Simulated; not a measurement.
# Run report: Cu, single-point calculation

System: Cu (2 atoms in the cell).
Method: DFT, LDA, all-electron LAPW, no spin polarisation.

Some settings of this run were made unusual or wrong on purpose. Figures and captions count atoms from 1; the log counts them from 0 in places.

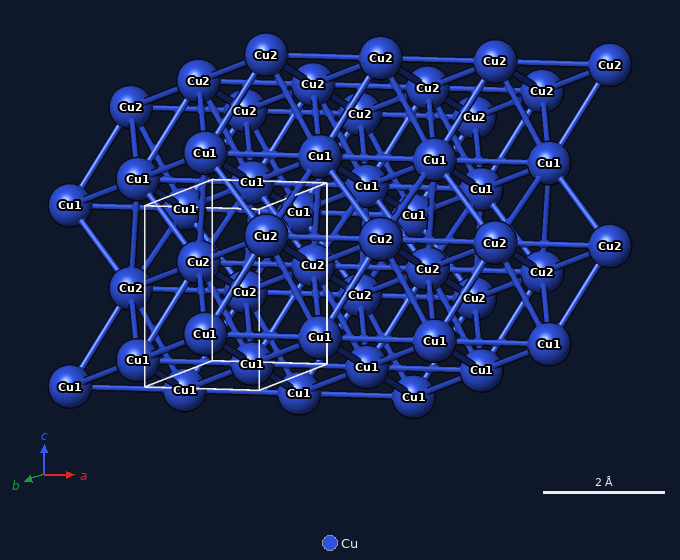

Figure 1. The input geometry (ball-and-stick view of the cell of the calculation, repeated 4 × 3 × 2, seen at an oblique angle; atoms are numbered from 1 in the order of the input). An atom can appear more than once, as a periodic image. Near neighbours in the periodic cell (some may lie outside the picture): Cu has 12 Cu at 1.90 to 1.91 Å.

**Input**
```yaml
crystal:
  lattice:
    - [1.9045146027, 0.0, 0.0]
    - [-0.9522573014, 1.6493580278, 0.0]
    - [0.0, 0.0, 3.1212982808]
  atoms:
    - { symbol: Cu, position: [0.3333333333, 0.6666666667, 0.25] }
    - { symbol: Cu, position: [0.6666666667, 0.3333333333, 0.75] }
kpoints:
  mp_grid: { grid: [17, 17, 10] }
  band_path:
    path:
      - [0.0, 0.0, 0.0]
      - [0.5, 0.0, 0.0]
      - [0.3333333333, 0.3333333333, 0.0]
      - [0.0, 0.0, 0.0]
      - [0.0, 0.0, 0.5]
      - [0.5, 0.0, 0.5]
      - [0.3333333333, 0.3333333333, 0.5]
      - [0.0, 0.0, 0.5]
      - [0.5, 0.0, 0.5]
    npoints: 8
scf:
  occupations: { method: fermi_dirac, width: 5.0 }
  max_iter: 60
hamiltonian:
  xc: lda
  pseudopotentials: { kind: all_electron, lapw: { basis_error: 0.001 } }
output:
  forces: true
  stress: true
  eigenvalues: true
  populations: true
```

Hardware: 1 thread of Arm Neoverse V2, 112 GiB of memory available, shared host.

Run as:
```bash
dft run input.yaml --threads 1 --pin off --max-ram 2048MiB --backend cpu --events-out ev --progress --plain --runs-dir out
```

**Output**
```
Cu: projections on atomic orbitals take those of the free atom 1s2 2s2 2p6 3s2 3p6 3d10 4s1, of charge +0.00 (hamiltonian.pseudopotentials.projection_atoms)
LAPW: plane waves up to 12.313 Å⁻¹, error target 1.0e-3 eV per atom; small_component_spin mean_spin; Cu in spheres of 0.952 Å, 19 of its electrons in bands, Dirac shells [] (how accurate: hamiltonian.pseudopotentials.lapw.basis_error, Limitations)
band count auto-derived: 47 (N_el = 38.0; filled up to band 19; 23 by the electrons, moments and atoms)
Engine: dft, aarch64-unknown-linux-gnu
Pseudopotentials: kind: all_electron
Pseudopotential: Cu, LAPW, valence charge 19, lapw/all_electron/scalar/gaussian/Cu, Koelling and Harmon's equation, gaussian nucleus
Functional definition: SPW92
  exchange = slater_x
  correlation = pw_c
Crystal: 2 atoms, lattice volume = 9.805 Å³
Basis set: ecut = 577.6124097813797 eV, 313 PW (Γ), exchange–correlation at level 2
Bands: 47, of which v1, the nominal top of the filled ones, is band 19 counted from 1 (18 counted from 0)
Symmetry: 24 space group operations
Space group: P63/mmc (ITA 194), of the structure as read, at distance tolerance 2.1e-5 Å
k-points: 198 of 2890
Non-local potential: Cu, projectors of the file, none
Initial density: superposition of atomic densities (chi_scale 0.1, normalization cell)
Initial wavefunctions: plane waves of lowest kinetic energy (no species holds an atomic orbital)
Functional: x = slater, c = lda
iter 1 solved again at ethr=1.45e-3 eV; its pass at ethr=1.00e-1 eV (dr2=5.50e-1 eV) is discarded
SCF iter   1: F=—  HF=-89934.560083 eV  |F-HF|=—  |Δ(HF+E_count)|=         —  Δρ=1.41e-1  dr2=5.50e-1  ethr=1.45e-3  ⟨swp⟩=2.9  Hψ=60848  notcnv=0
preconditioner: auto → none  [metal: Δε(μ)=0.139 eV  Ē_g=62.994 eV  σ=5.000 eV  W_gap=0.01  n_scr=2 (ndim 8)  ℏωp=55.6 eV  f_vac=0.000  D(μ)=0.55/eV (n_scr^D=2)  sad-step TF]
iter 2 solved again at ethr=1.07e-4 eV; its pass at ethr=1.45e-3 eV (dr2=4.07e-2 eV) is discarded
SCF iter   2: F=—  HF=-89932.973559 eV  |F-HF|=—  |Δ(HF+E_count)|=    1.59e0  Δρ=3.22e-2  dr2=4.07e-2  ethr=1.07e-4  ⟨swp⟩=2.0  Hψ=40526  notcnv=0
SCF iter   3: F=—  HF=-89932.601670 eV  |F-HF|=—  |Δ(HF+E_count)|=   3.72e-1  Δρ=3.35e-2  dr2=3.58e-2  ethr=1.07e-4  ⟨swp⟩=2.0  Hψ=22781  notcnv=0
SCF iter   4: F=—  HF=-89932.558405 eV  |F-HF|=—  |Δ(HF+E_count)|=   4.33e-2  Δρ=5.00e-3  dr2=8.62e-4  ethr=9.42e-5  ⟨swp⟩=2.0  Hψ=22813  notcnv=0
SCF iter   5: F=—  HF=-89932.557965 eV  |F-HF|=—  |Δ(HF+E_count)|=   4.40e-4  Δρ=2.36e-4  dr2=1.95e-6  ethr=2.27e-6  ⟨swp⟩=2.0  Hψ=22799  notcnv=0
SCF iter   6: F=-89932.557965 eV  HF=-89932.557965 eV  |F-HF|=9.90e-10  |Δ(HF+E_count)|=   3.03e-8  Δρ=1.00e-5  dr2=3.26e-9  ethr=5.13e-9  ⟨swp⟩=2.8  Hψ=23461  notcnv=0
SCF 1 converged in 6 iterations: F = -89932.557965 eV  dr2 = 3.26e-9
```

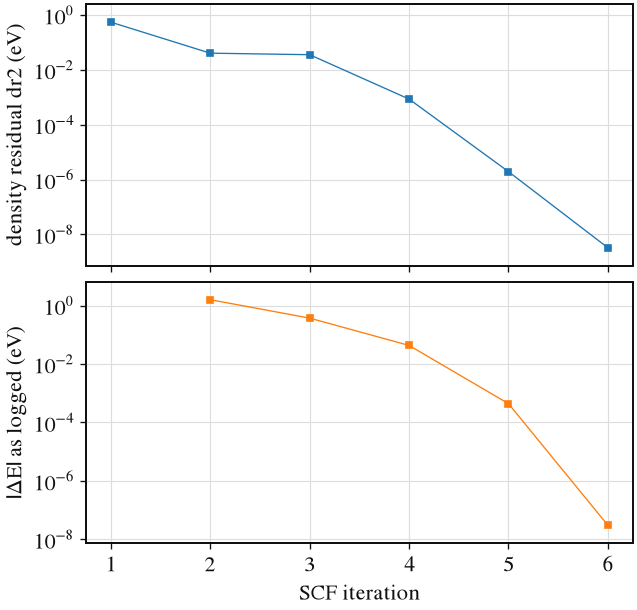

Figure 2. Convergence of the self-consistent field: density residual dr2 and size of the energy change against the SCF iteration. The residual falls at every step.

```
NSCF: frozen V_eff on 65 k-points
SCF converged after 6 iterations
Free energy (F): -89932.557965 eV
Harris-Foulkes:  -89932.557965 eV  (|F-HF|=9.90e-10)
Internal energy: -89886.686596 eV  (E = F + TS)
E sigma→0 (E₀):  -89909.622281 eV
Entropy (-TS):   -45.871369 eV (-22935.685 meV/atom)
Fermi energy:    51.209746 eV
--- Per-component energies (eV) ---
  E_band       = 235.906040
  E_kinetic    = 91659.911854
  E_xc         = -3568.562432
  E_electrostatic = -177978.036018  (all electrons and nuclei)
  E_smearing   = -45.871369  (= −TS)
  E_closure    = 0.000000  (closes the sum)
  E_atoms      = -89920.347727  (free atoms, spherical and without spin; not in F)
  Σ components = -89932.557965   (vs F -89932.557965, Δ=0.00e0)
  Basis errors (estimates in eV, not in F): energy 1.8e-4 per atom: plane waves 1.7e-4 (1.3e-4 summed), levels above the bands 2.2e-7, relativity 2.7e-8, radial functions 7.4e-6, core shells 2.8e-7; eigenvalues (radial functions only) 1.6e-4; not estimated: angular momenta, meshes, grids; target (lapw.basis_error) 1.0e-3; muffin-tin radii Cu 0.952 Å
--- Forces (eV/Å), atoms counted from 1 ---
  atom   1  Cu    -0.00000000     0.00000000     0.00000000
  atom   2  Cu     0.00000000    -0.00000000     0.00000000
  max |Σ_I F_I| component: 3.70e-17 eV/Å
--- Stress (GPa, compression-positive) ---
     1439.645214       0.000000       0.000000
        0.000000    1439.645214       0.000000
        0.000000       0.000000    1430.719547
  P = ⅓ Tr σ = 1436.6700 GPa (14366.700 kbar)
--- Band table (eV; the first three rows and the last of 198) ---
  k-point 0: bands = ["-70.9892", "-70.3828", "-29.6461", "-27.6650", "-27.6650", "-27.3993", "-27.3895", "-27.3895", "28.2742", "31.9450", "37.0383", "37.2537", "37.2537", "38.0678", "38.0678", "39.1452", "39.1452", "41.8485", "41.8485", "42.4621", "57.0194", "73.6018", "78.4080", "79.1680", "85.1979", "85.1979", "85.5114", "85.5114", "88.2512", "88.2512", "91.6284", "92.5898", "95.7114", "95.7114", "104.0031", "104.0031", "105.1543", "111.5589", "111.5589", "115.1118", "127.2020", "131.0460", "131.0460", "135.0727", "135.0727", "136.5615", "136.5615"]
  k-point 1: bands = ["-70.9748", "-70.3980", "-29.5931", "-27.6583", "-27.6583", "-27.4566", "-27.3963", "-27.3963", "28.4559", "31.9890", "36.9725", "37.1962", "37.1962", "37.9994", "37.9994", "39.2948", "39.2948", "41.8399", "41.8399", "41.9046", "57.7580", "73.3668", "78.2288", "78.7760", "85.1714", "85.1714", "85.4950", "85.4950", "88.2876", "88.2876", "92.2414", "92.7979", "95.2539", "95.2539", "104.4832", "104.4832", "105.4588", "112.2119", "112.2119", "114.6924", "126.7358", "128.4686", "128.4686", "134.8615", "134.8615", "136.0222", "137.7282"]
  k-point 2: bands = ["-70.9328", "-70.4423", "-29.4388", "-27.6388", "-27.6388", "-27.6220", "-27.4160", "-27.4160", "28.9832", "32.0990", "36.7954", "37.0862", "37.0862", "37.8170", "37.8170", "39.6709", "39.6709", "40.5402", "41.7953", "41.7953", "59.6739", "72.7644", "77.5479", "77.8372", "85.1142", "85.1142", "85.4463", "85.4463", "88.4292", "88.4292", "93.6168", "93.8066", "94.1069", "94.1069", "105.8577", "105.8577", "106.1172", "113.4341", "113.9507", "113.9507", "124.6686", "124.6686", "125.6626", "131.8286", "131.8286", "132.3660", "141.7405"]
  k-point 197: bands = ["-70.2249", "-70.2249", "-29.1936", "-29.1936", "-28.6989", "-28.6989", "-27.7842", "-27.7842", "34.0317", "34.0317", "34.8511", "34.8511", "36.7542", "36.7542", "39.0505", "39.0505", "42.0046", "42.0046", "53.6266", "53.6266", "57.0950", "57.0950", "62.7465", "62.7465", "78.6979", "78.6979", "81.8654", "81.8654", "86.3692", "86.3692", "102.1752", "102.1752", "106.9058", "106.9058", "114.7073", "114.7073", "121.7073", "121.7073", "125.8690", "125.8690", "128.1709", "128.1709", "132.6965", "132.6965", "135.3781", "135.3781", "138.6678"]
--- Löwdin populations: 2 sites ---
  site symbol       q [e]
     0     Cu     28.4168
     1     Cu     28.4168
  spilling = 0.020112 (of n_electrons = 58.000000)
```

**File populations.tsv**
```
# site	symbol	l	j	q
# orbitals = lowdin
# n_electrons = 58.000000
# spilling = 0.020112
# projection_atom_Cu: 1s2 2s2 2p6 3s2 3p6 3d10 4s1
0	Cu	0_1S	-	1.999966
0	Cu	0_2S	-	1.998315
0	Cu	0_3S	-	1.963127
0	Cu	0_4S	-	1.269728
0	Cu	1_2P	-	5.999981
0	Cu	1_3P	-	5.996688
0	Cu	2_3D	-	9.188957
1	Cu	0_1S	-	1.999966
1	Cu	0_2S	-	1.998315
1	Cu	0_3S	-	1.963127
1	Cu	0_4S	-	1.269728
1	Cu	1_2P	-	5.999981
1	Cu	1_3P	-	5.996688
1	Cu	2_3D	-	9.188957
```

**What the run reported**

```tsv
quantity	value
outcome	converged
space group (tolerance 0.01 Å)	P6₃/mmc (194)
electrons in bands (core shells apart)	38
free energy	−89932.5580 eV
Fermi energy	51.210 eV
pressure	1436.67 GPa
largest force (length of the vector)	under 0.001 eV/Å
wall time	93 s
peak memory	0.81 GiB
```

**What went wrong**

A setting was made wrong on purpose: a smearing of electronvolts (`scf.occupations`). So wide a smearing fills empty bands and washes out gaps and moments. The run converged all the same; its numbers are those of the faulty input and shouldn't be used.
